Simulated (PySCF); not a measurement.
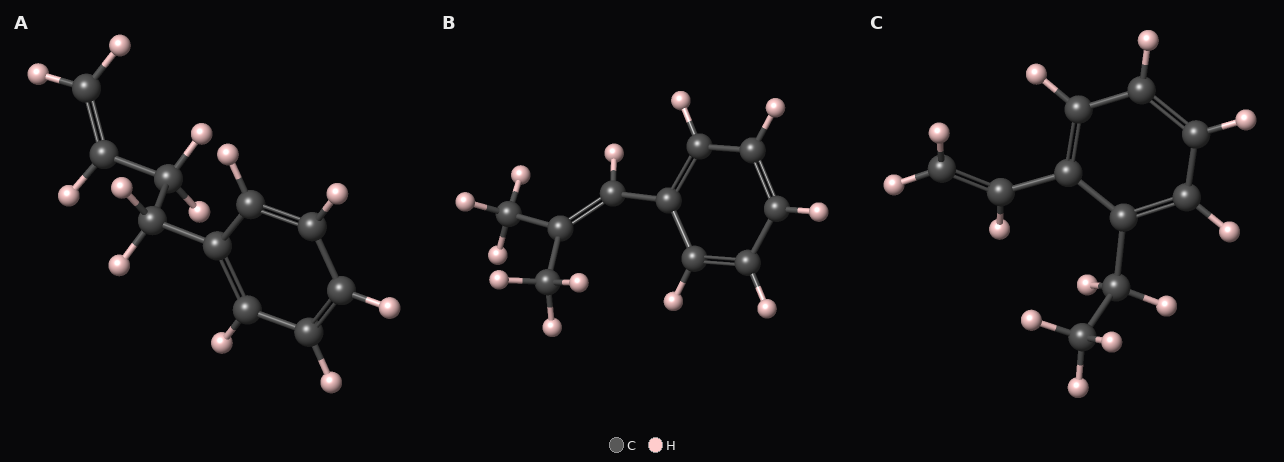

(Drawn from a calculation with PySCF.)

**Match each picture to its SMILES.**
(1) C=CCCc1ccccc1
(2) C=Cc1ccccc1CC
(3) CC(C)=Cc1ccccc1

A is (1), B is (3), C is (2).

Run times: 3 timed runs behind this (inputs of 22 atoms) took 2.1 to 7.5 min of wall time each, on one thread (processor not recorded).
